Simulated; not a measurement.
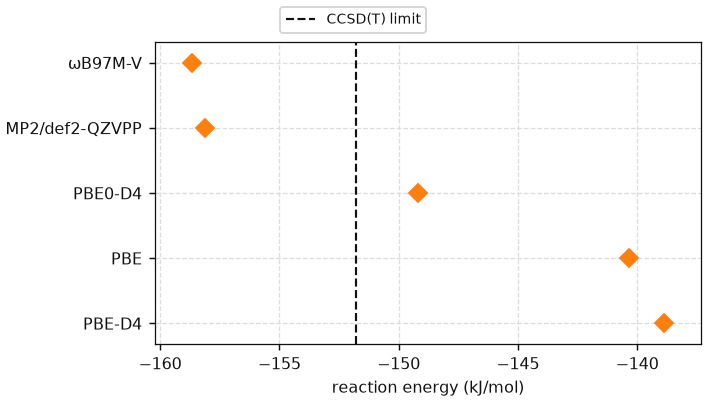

Electronic reaction energy of AlBH₂OF₂ (O[B](F)[AlH][F]) + H₂O (O) → BH₂O₂F (OB(O)F) + AlH₂F ([F][AlH2]) (SMILES in brackets) at several levels (functionals in def2-TZVPP unless a basis is named), isolated molecules at PBE0-D4 triple-zeta geometries, minima by their frequencies, no zero-point or thermal terms. The line is frozen-core CCSD(T) at the basis limit (MP2 extrapolated from triple and quadruple zeta, plus CCSD(T) less MP2 in a smaller set). No dispersion term is added to PBE. The distance of MP2/def2-QZVPP to the limit includes basis error. The limit lies 4.8 kJ/mol from CCSD(T)/def2-TZVPP, so the line itself is uncertain by a part of that.

Question: What do zero-point energy and temperature add?

Answer: Zero-point change −1.1 kJ/mol; at 298.15 K and 1 bar the CCSD(T) limit plus thermal terms gives an enthalpy of reaction of −157.8 and a free energy of −154.7 kJ/mol (harmonic PBE0-D4 modes, ideal gas).

Question: Which level comes closest to the line (CCSD(T) limit), and which misses most?

Answer: Closest PBE0-D4 (−149.2 kJ/mol), against −151.8 kJ/mol; farthest PBE-D4 (−138.9 kJ/mol).

Note: one conformer of each flexible molecule.
